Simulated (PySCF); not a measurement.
System: C6H11ClOSi (SMILES CC(C)=C(C=O)C[SiH2]Cl).

The calculation's input:

```
{"job": {"kind": "nmr", "xc": "PBE0", "basis": "pcSseg-1"}, "charge": 0, "multiplicity": 1}
C     -2.361752    -0.686542     0.817586
C     -1.260518     0.046479     0.127454
C     -1.703301     1.251565    -0.636731
C      0.053889    -0.286088     0.152697
C      0.574902    -1.437047     0.836840
O      1.764488    -1.705517     0.862363
C      1.094480     0.529556    -0.548829
Si     2.886107    -0.087786    -0.273629
Cl     3.905699     1.395413    -1.315334
H     -3.047408    -1.088721     0.070932
H     -2.019733    -1.499339     1.447955
H     -2.927596     0.012996     1.432998
H     -1.296563     2.155302    -0.181752
H     -1.327218     1.218420    -1.658529
H     -2.786425     1.330618    -0.659160
H     -0.126093    -2.107678     1.350316
H      1.017927     1.571741    -0.229162
H      0.885135     0.538610    -1.622130
H      3.407860     0.121920     1.070674
H      3.260971    -1.263223    -1.047593
```

Command:

```sh
OMP_NUM_THREADS=1 python probes_run.py task.json out
```

Geometry: GFN2-xTB.

Method: PBE0/pcSseg-1, SCF density, gas phase, non-relativistic in PySCF.

Question: What can the converged electron density and electron localisation function tell about the bonding?

Answer: C–O (1.22 Å): ρ is about 3.2 e/Å³ halfway; the ELF peaks at about 0.90 between the atoms; a short, multiple covalent bond.
C–C (1.36 Å): ρ at the midpoint is about 2.2 e/Å³; the ELF peaks at about 0.95 between the atoms (a covalent bond).
C–Si (1.91 Å): ρ at the midpoint is about 0.91 e/Å³; the ELF peaks at about 0.95 between the atoms (a shared electron pair).
Si–Cl (2.08 Å): ρ is about 0.86 e/Å³ halfway; the ELF peaks at about 0.90 between the atoms, as expected for a shared but strongly polarised pair.

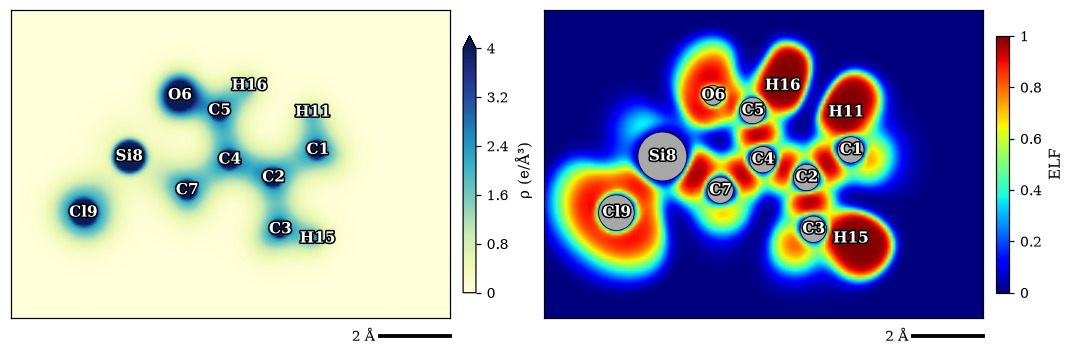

Computed electron density and electron localisation function on the plane of atoms C4, C7 and Si8, in this order. Grey discs cover the atomic cores in the ELF map. 

Run time: the PBE0/pcSseg-1 NMR shielding run behind this (20 atoms in its input) took 1.7 min (wall time) on one thread of Intel Xeon at 2.7 GHz, with a peak memory of 1 GiB. The host was shared, so the time is rough.
